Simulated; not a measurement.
# Single-point calculation of NaAl3O

NaAl3O (Pm-3m, 5 atoms in the cell), computed with DFT PBE, scalar-relativistic, plane waves, PAW, spin-polarised.

The structure was made by a generator, so it may or may not be a known phase. Figures and captions count atoms from 1; the log counts them from 0 in places.

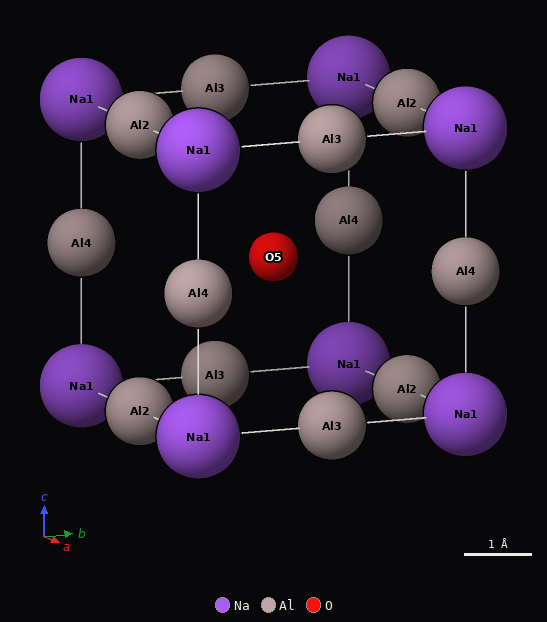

Figure 1. The structure (ball-and-stick view of the cell of the calculation, seen slightly off an axis; atoms are numbered from 1 in the order of the input). An atom can appear more than once, as a periodic image.

## Summary

- outcome: converged
- space group (tolerance 0.01 Å): Pm-3m (221)
- electrons treated: 24
- free energy: −3654.5192 eV
- Fermi energy: 5.562 eV
- gap on the k-point mesh: none (metallic)
- net moment of the cell: 0.74 μB
- integrated absolute moment: 0.74 μB
- pressure: 21.28 GPa
- largest force (length of the vector): under 0.001 eV/Å
- hardware: 1 thread of Arm Neoverse V2, 256 GiB of memory available, shared host
- wall time: 4.2 s
- peak memory: 0.3 GiB

## Notes

The cell is under a pressure of 21 GPa at this level, so it is not at its equilibrium volume.

## The input
```yaml
crystal:
  lattice:
    - [4.40491789, 0.0, 0.0]
    - [0.0, 4.40491789, 0.0]
    - [0.0, 0.0, 4.40491789]
  atoms:
    - { symbol: Na, position: [0.0, 0.0, 0.0] }
    - { symbol: Al, position: [0.5, 0.0, 0.0] }
    - { symbol: Al, position: [0.0, 0.5, 0.0] }
    - { symbol: Al, position: [0.0, 0.0, 0.5] }
    - { symbol: O, position: [0.5, 0.5, 0.5], spin: 1.0 }
basis:
  ecutwfc: 420
kpoints:
  mp_grid: { grid: [4, 4, 4] }
hamiltonian:
  xc: pbe
scf:
  occupations: { method: gaussian, width: 0.1 }
  lower_state_search: "off"
output:
  forces: true
  stress: true
  eigenvalues: true
  populations: true
magnetization:
  spin_polarized: true
```

Launched with:
```bash
dft run input.yaml --threads 1 --pin off --max-ram 2560MiB --backend cpu --events-out ev --progress --plain --runs-dir out
```

## What the program printed
```
Engine: dft, aarch64-unknown-linux-gnu
Pseudopotentials: kind: paw
Pseudopotential: Na, paw, valence charge 9, recommended cutoff 420 eV (normal), Na.paw
Pseudopotential: Al, paw, valence charge 3, recommended cutoff 420 eV (normal), Al.paw
Pseudopotential: O, paw, valence charge 6, recommended cutoff 420 eV (normal), O.paw
Functional definition: PBE
  parameter kappa = 0.804
  parameter beta = 0.06672455060314922
  exchange = pbe_x(kappa = kappa, mu = beta*pi^2/3)
  correlation = pbe_c(beta = beta)
Crystal: 5 atoms, lattice volume = 85.470 Å³
Basis set: ecut = 420 eV, 1743 PW (Γ), exchange–correlation on 60×60×60 points (8 copies of the dense FFT grid, shifted against one another)
Bands: 18, of which v1, the nominal top of the filled ones, is band 12 counted from 1 (11 counted from 0)
Symmetry: 48 space group operations
Space group: Pm-3m (ITA 221), of the structure as read, at distance tolerance 4.4e-5 Å
Magnetic group: BNS 221.92 (UNI 1594), of the structure as read, at distance tolerance 4.4e-5 Å
k-points: 10 of 64
Non-local potential: Na, projectors of the file, l = 0: 3, l = 1: 2, l = 2: 1
Non-local potential: Al, projectors of the file, l = 0: 2, l = 1: 2, l = 2: 1
Non-local potential: O, projectors of the file, l = 0: 2, l = 1: 2, l = 2: 1
PAW form: soft (Blöchl's): semilocal exchange-correlation on the pseudo side does not see the compensation charge
PAW one-centre angular grid: Na, 110 points (default); XC on 64 Gauss nodes
PAW one-centre angular grid: Al, 110 points (default); XC on 64 Gauss nodes
PAW one-centre angular grid: O, 110 points (default); XC on 64 Gauss nodes
Starting moments: Σ|m| = 1 μB on 1 of 5 sites
Initial wavefunctions: pseudopotential atomic-orbital guess
Functional: x = pbe(κ = 0.804, μ = 0.2195149727645171), c = pbe(β = 0.06672455060314922)
SCF iter   1: F=—  HF=-3664.607442 eV  |F-HF|=—  |Δ(HF+E_count)|=         —  Δρ=1.46e-1 (↑1.46e-1 ↓1.13e-1)  dr2=9.95e1  dr2_m=2.32e-1  M=0.535 μB ∫|m|=0.682 μB  β_m=0.30  ethr=3.10e-3  ⟨swp⟩=6.9  Hψ=2115  notcnv=0
preconditioner: auto → Kerker (q_TF=auto, 2.208 Å⁻¹)  [metal: Δε(μ)=0.032 eV  Ē_g=7.102 eV  σ=0.100 eV  W_gap=0.18  n_scr=18 (ndim 8)  ℏωp=16.1 eV  f_vac=0.000  D(μ)=2.92/eV (n_scr^D=26)]
spin=Collinear: Kerker preconditioning applied to the charge; magnetization (m = ρ↑ − ρ↓) channel mixes plain (no charge-response kernel on spin).
SCF iter   2: F=—  HF=-3657.239568 eV  |F-HF|=—  |Δ(HF+E_count)|=    7.37e0  Δρ=8.44e-2 (↑4.91e-2 ↓8.44e-2)  dr2=1.46e1  dr2_m=3.29e-1  M=0.132 μB ∫|m|=0.259 μB  β_m=0.30  ethr=3.10e-3  ⟨swp⟩=4.0  Hψ=1099  notcnv=0  defer=28
SCF iter   3: F=—  HF=-3655.189126 eV  |F-HF|=—  |Δ(HF+E_count)|=    2.05e0  Δρ=2.23e-2 (↑1.80e-2 ↓2.23e-2)  dr2=1.93e0  dr2_m=3.30e-2  M=0.430 μB ∫|m|=0.544 μB  β_m=0.30  ethr=3.10e-3  ⟨swp⟩=2.6  Hψ=805  notcnv=0  defer=23
SCF iter   4: F=—  HF=-3654.805890 eV  |F-HF|=—  |Δ(HF+E_count)|=   3.83e-1  Δρ=2.63e-2 (↑2.63e-2 ↓2.16e-2)  dr2=3.07e0  dr2_m=4.80e-3  M=0.540 μB ∫|m|=0.614 μB  β_m=1.00  ethr=3.10e-3  ⟨swp⟩=2.6  Hψ=837  notcnv=0  defer=22
SCF iter   5: F=—  HF=-3654.541650 eV  |F-HF|=—  |Δ(HF+E_count)|=   2.64e-1  Δρ=1.25e-2 (↑5.49e-3 ↓1.25e-2)  dr2=2.43e-1  dr2_m=1.76e-2  M=0.540 μB ∫|m|=0.576 μB  β_m=0.30  ethr=3.10e-3  ⟨swp⟩=2.1  Hψ=548  notcnv=0  defer=24
SCF iter   6: F=—  HF=-3654.589229 eV  |F-HF|=—  |Δ(HF+E_count)|=   4.76e-2  Δρ=1.91e-2 (↑1.91e-2 ↓1.18e-2)  dr2=9.53e-1  dr2_m=1.11e-2  M=0.437 μB ∫|m|=0.496 μB  β_m=0.30  ethr=1.01e-3  ⟨swp⟩=2.4  Hψ=853  notcnv=0  defer=22
SCF iter   7: F=—  HF=-3654.502230 eV  |F-HF|=—  |Δ(HF+E_count)|=   8.70e-2  Δρ=5.15e-3 (↑2.08e-3 ↓5.15e-3)  dr2=1.60e-2  dr2_m=9.60e-3  M=0.543 μB ∫|m|=0.563 μB  β_m=0.30  ethr=1.01e-3  ⟨swp⟩=2.0  Hψ=572  notcnv=0  defer=22
SCF iter   8: F=—  HF=-3654.504972 eV  |F-HF|=—  |Δ(HF+E_count)|=   2.74e-3  Δρ=3.35e-3 (↑3.35e-3 ↓2.73e-3)  dr2=5.45e-4  dr2_m=7.12e-3  M=0.561 μB ∫|m|=0.573 μB  β_m=0.30  ethr=6.68e-5  ⟨swp⟩=1.1  Hψ=485  notcnv=0  defer=22
Mixer restart at iter 8: flushing history
spin-set hold released at iteration 8 (site moments contracting): the magnetisation degrees of freedom join the quasi-Newton model from the next iteration; the mixer history was flushed
SCF iter   9: F=—  HF=-3654.507676 eV  |F-HF|=—  |Δ(HF+E_count)|=   2.70e-3  Δρ=2.92e-3 (↑2.52e-3 ↓2.92e-3)  dr2=5.61e-4  dr2_m=5.76e-3  M=0.585 μB ∫|m|=0.593 μB  β_m=0.65  ethr=2.27e-6  ⟨swp⟩=2.1  Hψ=518  notcnv=0  defer=22
SCF iter  10: F=—  HF=-3654.513108 eV  |F-HF|=—  |Δ(HF+E_count)|=   5.43e-3  Δρ=2.68e-3 (↑2.68e-3 ↓1.31e-3)  dr2=1.88e-3  dr2_m=3.04e-3  M=0.633 μB ∫|m|=0.635 μB  β_m=0.47  ethr=2.27e-6  ⟨swp⟩=2.4  Hψ=535  notcnv=0  defer=22
SCF iter  11: F=—  HF=-3654.517926 eV  |F-HF|=—  |Δ(HF+E_count)|=   4.82e-3  Δρ=9.83e-4 (↑8.81e-4 ↓9.83e-4)  dr2=7.50e-5  dr2_m=6.69e-4  M=0.708 μB ∫|m|=0.708 μB  β_m=0.73  ethr=2.27e-6  ⟨swp⟩=2.0  Hψ=506  notcnv=0  defer=22
SCF iter  12: F=—  HF=-3654.519218 eV  |F-HF|=—  |Δ(HF+E_count)|=   1.29e-3  Δρ=1.44e-4 (↑1.17e-4 ↓1.44e-4)  dr2=2.40e-5  dr2_m=8.90e-6  M=0.750 μB ∫|m|=0.750 μB  β_m=0.80  ethr=3.12e-7  ⟨swp⟩=3.0  Hψ=664  notcnv=0  defer=22
SCF iter  13: F=—  HF=-3654.519213 eV  |F-HF|=—  |Δ(HF+E_count)|=   5.93e-6  Δρ=6.39e-5 (↑6.39e-5 ↓4.84e-5)  dr2=6.34e-6  dr2_m=1.51e-6  M=0.746 μB ∫|m|=0.746 μB  β_m=0.90  ethr=1.00e-7  ⟨swp⟩=2.5  Hψ=568  notcnv=0  defer=22
SCF iter  14: F=—  HF=-3654.519215 eV  |F-HF|=—  |Δ(HF+E_count)|=   2.57e-6  Δρ=1.77e-5 (↑1.77e-5 ↓1.53e-5)  dr2=2.86e-7  dr2_m=1.76e-7  M=0.745 μB ∫|m|=0.745 μB  β_m=0.95  ethr=2.64e-8  ⟨swp⟩=2.0  Hψ=479  notcnv=0  defer=22
iter 15 did not close the SCF: its close was put off for a magnetic moment that had not settled (scf_convergence_deferred on its scf_iter line)
SCF iter  15: F=-3654.519216 eV  HF=-3654.519216 eV  |F-HF|=3.72e-8  |Δ(HF+E_count)|=   5.37e-7  Δρ=6.01e-6 (↑6.01e-6 ↓5.54e-6)  dr2=2.38e-8  dr2_m=2.25e-8  M=0.744 μB ∫|m|=0.744 μB  β_m=0.98  ethr=4.17e-10  ⟨swp⟩=9.2  Hψ=1790  notcnv=0
iter 16 did not close the SCF: its close was put off for a magnetic moment that had not settled (scf_convergence_deferred on its scf_iter line)
SCF iter  16: F=-3654.519216 eV  HF=-3654.519216 eV  |F-HF|=1.66e-9  |Δ(HF+E_count)|=   9.63e-8  Δρ=1.19e-6 (↑1.19e-6 ↓1.12e-6)  dr2=7.77e-10  dr2_m=9.35e-10  M=0.743 μB ∫|m|=0.743 μB  β_m=0.99  ethr=9.92e-11  ⟨swp⟩=2.0  Hψ=1099  notcnv=0
SCF iter  17: F=-3654.519216 eV  HF=-3654.519216 eV  |F-HF|=1.13e-10  |Δ(HF+E_count)|=   3.66e-9  Δρ=2.71e-7 (↑2.71e-7 ↓2.50e-7)  dr2=1.86e-11  dr2_m=4.92e-11  M=0.743 μB ∫|m|=0.743 μB  ethr=3.24e-12  ⟨swp⟩=1.0  Hψ=1017  notcnv=0
SCF 1 converged in 17 iterations: F = -3654.519216 eV  dr2 = 1.86e-11
  greatest PAW one-centre occupation: 1.007 electrons in one spin orbital (limit 2), on the Na atom at site 0 (counted from 0), in its partial waves of l = 1
```

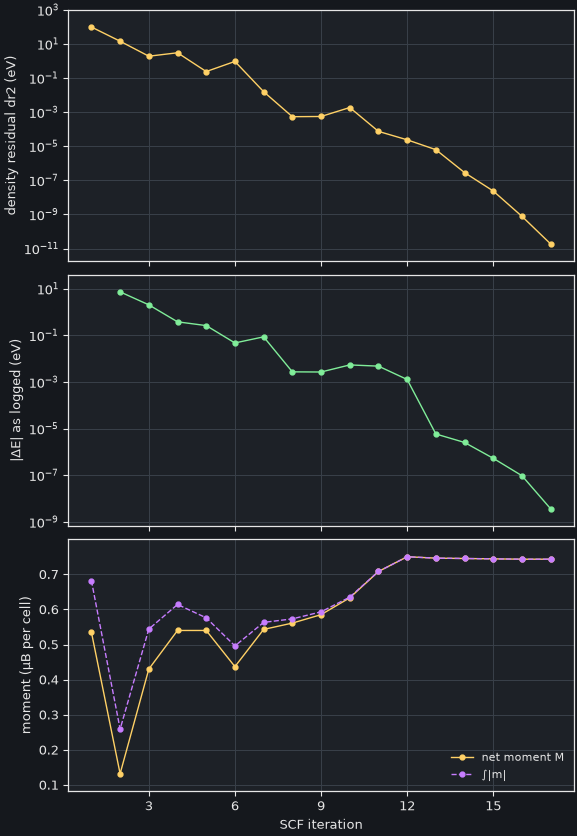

Figure 2. Convergence of the self-consistent field: density residual dr2, size of the energy change and magnetic moment against the SCF iteration. The residual falls unevenly and jumps up by a factor of two or more 2 times on the way down. The net moment goes from 0.5 to 0.7 μB per cell.

```
SCF converged after 17 iterations
Magnetization: 0.7432 μB (12.3716 up, 11.6284 down)
Absolute magnetization: 0.7435 μB (∫|ρ↑−ρ↓|, with the PAW one-centre terms)
Spin contamination: 0.0006 ħ² per cell (⟨S²⟩ above its minimum at these occupations)
Per-site moments (μB) at R_I (Å): [(0.03553867846386584, 0.9085143148125001), (0.03319577133278582, 0.9085143148125001), (0.03319577133278561, 0.9085143148125001), (0.03319577133278575, 0.9085143148125001), (0.16774561307414784, 1.2848332656179373)]
Free energy (F): -3654.519216 eV
Harris-Foulkes:  -3654.519216 eV  (|F-HF|=1.13e-10)
Internal energy: -3654.506013 eV  (E = F + TS)
E sigma→0 (E₀):  -3654.512615 eV
Entropy (-TS):   -0.013202 eV (-2.640 meV/atom)
Fermi energy:    5.561762 eV
--- Per-component energies (eV) ---
  E_band       = -202.698246
  E_kinetic    = 355.016363
  E_local      = -1896.603093  (includes V_loc(G=0)·N_el)
  E_nonlocal   = 203.810678
  E_hartree    = 721.345479
  E_xc         = -228.038130
  E_vxc        = -225.686601  (∫ρ·V_xc dr)
  E_paw        = -1821.022937  (= ΣΔE_a)
  E_vpaw       = -81.928856  (= ΣTr[D̂ρ^β])
  E_aug_tail   = 0.002186  (compensation charges beyond the density's cutoff)
  E_ewald      = -989.016559
  E_smearing   = -0.013202  (= −TS)
  E_closure    = -0.000000  (closes the sum)
  Σ components = -3654.519216   (vs F -3654.519216, Δ=0.00e0)
--- Forces (eV/Å), atoms counted from 1 ---
  atom   1  Na    -0.00000000     0.00000000     0.00000000
  atom   2  Al    -0.00000000    -0.00000000     0.00000000
  atom   3  Al     0.00000000    -0.00000000    -0.00000000
  atom   4  Al    -0.00000000    -0.00000000     0.00000000
  atom   5  O      0.00000000     0.00000000     0.00000000
  max |Σ_I F_I| component: 3.93e-30 eV/Å
--- Stress (GPa, compression-positive) ---
       21.284896      -0.000000       0.000000
       -0.000000      21.284896       0.000000
        0.000000       0.000000      21.284896
  P = ⅓ Tr σ = 21.2849 GPa (212.849 kbar)
--- Band table (eV; the first three rows and the last of 20) ---
  k-point 0 ↑: bands = ["-48.2055", "-20.2487", "-20.2487", "-20.2487", "-10.7063", "-2.5566", "2.7796", "2.7796", "2.7796", "3.9015", "3.9015", "5.6430", "5.6430", "5.6430", "10.3533", "10.3533", "10.3533", "10.4651"]
  k-point 1 ↑: bands = ["-48.2051", "-20.2573", "-20.2486", "-20.2486", "-10.6862", "-2.2913", "1.2361", "3.0382", "3.0382", "4.2326", "4.4743", "5.4380", "5.4380", "6.6034", "8.3833", "8.3833", "8.6513", "10.7237"]
  k-point 2 ↑: bands = ["-48.2047", "-20.2659", "-20.2485", "-20.2485", "-10.6659", "-1.9088", "0.2551", "3.4158", "3.4158", "4.2117", "4.7224", "5.0445", "5.0445", "7.3994", "7.7045", "7.7045", "8.3791", "10.4245"]
  k-point 9 ↓: bands = ["-48.1565", "-20.2109", "-20.2109", "-20.2109", "-10.3537", "1.7169", "1.7169", "1.7169", "2.2148", "2.2171", "2.2171", "2.2171", "6.7312", "6.7312", "6.7312", "11.0977", "12.0910", "12.0910"]
--- Löwdin populations: 5 sites ---
  site symbol       q [e]    m [muB]
     0     Na      8.3123     0.0089
     1     Al      2.9551     0.1790
     2     Al      2.9551     0.1790
     3     Al      2.9551     0.1790
     4      O      6.6068     0.1764
  spilling = 0.008983 (of n_electrons = 24.000000)
```

## File populations.tsv
```
# site	symbol	l	j	q_up	q_dn
# orbitals = lowdin
# n_electrons = 24.000000
# spilling = 0.008983
0	Na	0_2S	-	0.950180	0.950073
0	Na	0_3S	-	0.225144	0.225037
0	Na	1_2P	-	2.985273	2.976601
1	Al	0_3S	-	0.627974	0.626505
1	Al	1_3P	-	0.939049	0.761564
2	Al	0_3S	-	0.627974	0.626505
2	Al	1_3P	-	0.939049	0.761564
3	Al	0_3S	-	0.627974	0.626505
3	Al	1_3P	-	0.939049	0.761564
4	O	0_2S	-	0.977551	0.970111
4	O	1_2P	-	2.414059	2.245104
```

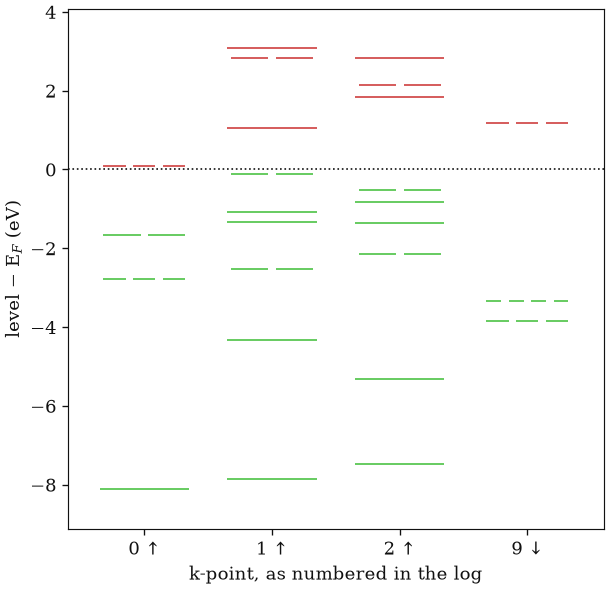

Figure 3. Kohn–Sham levels near the Fermi level (dotted) at the few k-points that the log prints; levels within 0.02 eV of each other stand side by side. The system is metallic on the full mesh.
